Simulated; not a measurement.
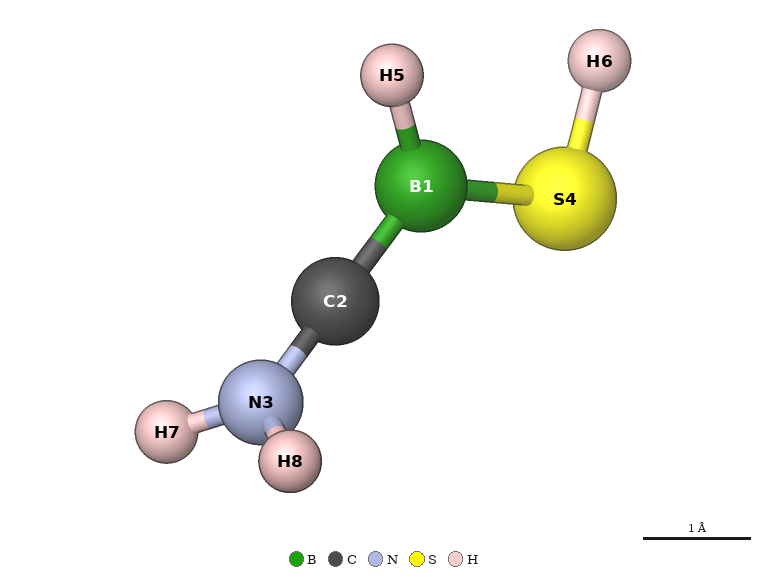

Numbered structure. The computed structure is the end point of a PBE0-D4/def2-TZVP optimisation. No frequency run is at hand to confirm it as a minimum.

Which atoms are bonded, and how long are the bonds?

| bond | length (Å) |
| --- | --- |
| B1–C2 | 1.410 |
| B1–S4 | 1.830 |
| B1–H5 | 1.197 |
| C2–N3 | 1.268 |
| N3–H7 | 1.018 |
| N3–H8 | 1.018 |
| S4–H6 | 1.340 |

The PBE0-D4/def2-TZVP run behind this (8 atoms in its input) needed 30 s of wall time on 2 threads of Arm Neoverse V2. The host was shared, and the program was a development build.
